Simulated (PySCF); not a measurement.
# C2H3 (SMILES [CH]=C) at UM06-2X/STO-6G

What is the energy change on altering one bond length of C2H3 at UM06-2X/STO-6G? The job is set up through a Python script.

The results are computed with PySCF 2.14.0.

8 further runs of the same task are left out: 8 set aside as unsound or not needed.

## (1) The structure to begin with

C2H3 has 5 atoms, charge 0, and is taken as a doublet. As SMILES, `[CH]=C`. The coordinates come from a GFN2-xTB relaxation.

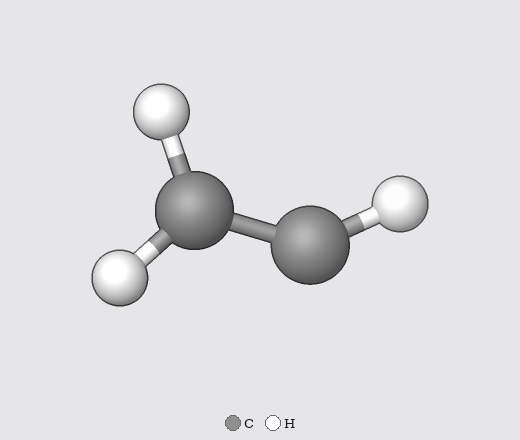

The structure, seen from a chosen angle (carbon grey, hydrogen white).

## (2) A single-point energy at UM06-2X/STO-6G

Input file calc.py:

```python
from pyscf import gto, dft

mol = gto.M(
    atom='''
C        0.488520      -0.426400       0.565940
C       -0.135750       0.376760      -0.223760
H        0.488770      -1.456780       0.834720
H       -0.941450       0.075310      -0.899950
H        0.099910       1.431120      -0.276960
''',
    max_memory=1860,
    basis='sto-6g',
    spin=1,
    verbose=3,
)

mf = dft.UKS(mol, xc='m06-2x')
mf.grids.level = 5
mf.conv_tol = 1e-10
mf.kernel()
if not mf.converged:
    mf = mf.newton().run(mf.mo_coeff, mf.mo_occ)

e_final = mf.e_tot
print(f'total energy: {e_final:.8f} hartree')
```

Command:

```bash
$ OMP_NUM_THREADS=1 python calc.py
```

What it wrote:

```text
WARN: HOMO -0.101532277579763 >= LUMO -0.101532277579765

converged SCF energy = -77.6422871441708  <S^2> = 0.77266674  2S+1 = 2.0225397
total energy: -77.64228714 hartree
```

Run time: 4.8 s. Hardware: 1 thread of Arm Neoverse V2, shared host; peak memory 0.19 GiB.

## (3) The distorted shape, same level

Input file input.py:

```python
from pyscf import gto, dft

mol = gto.M(
    atom='''
C      0.064335    -2.324232     0.661699
C     -0.559935    -1.521072    -0.128001
H      0.064585    -3.354612     0.930479
H     -1.365635    -1.822522    -0.804191
H      0.099910     1.431120    -0.276960
''',
    max_memory=1860,
    spin=1,
    basis='sto-6g',
    charge=0,
    verbose=3,
)

myscf = dft.UKS(mol)
myscf.xc = 'm06-2x'
myscf.grids.level = 5
myscf.conv_tol = 1e-10
myscf.kernel()
if not myscf.converged:
    myscf = myscf.newton().run(myscf.mo_coeff, myscf.mo_occ)

etot = myscf.e_tot
print('E = %.10f Eh' % etot)
```

Command:

```bash
$ OMP_NUM_THREADS=1 python input.py
```

What it wrote:

```text
WARN: HOMO -0.127668387334895 >= LUMO -0.127668387334894

converged SCF energy = -77.4630395614293  <S^2> = 0.76081039  2S+1 = 2.0107813
E = -77.4630395614 Eh
```

It took 5.4 s on 1 thread of Arm Neoverse V2, shared host; peak memory 0.19 GiB.

## (4) What came out

Level: UM06-2X/STO-6G.

```
                                                         quantity         value
                                        first shape: total energy  -77.64229 Eh
                                       first shape: dipole moment        0.32 D
                  first shape: HOMO energy (highest over α and β)      -6.28 eV
                   first shape: LUMO energy (lowest over α and β)       3.27 eV
                                                first shape: ⟨S²⟩         0.773
                                    distorted shape: total energy  -77.46304 Eh
                                   distorted shape: dipole moment        1.00 D
              distorted shape: HOMO energy (highest over α and β)      -6.83 eV
               distorted shape: LUMO energy (lowest over α and β)       1.80 eV
                                            distorted shape: ⟨S²⟩         0.761
energy change with the C2–H5 bond stretched from 1.082 to 3.029 Å      4.878 eV
```

In words: With the C2–H5 bond stretched from 1.082 to 3.029 Å the energy rises by 4.88 eV (471 kJ/mol). The first shape isn't relaxed at this level, so the change isn't measured from a minimum. The minimal basis adds a large error of its own. Mulliken charges (first shape) run from -0.20 on C2 to +0.09 on H3.
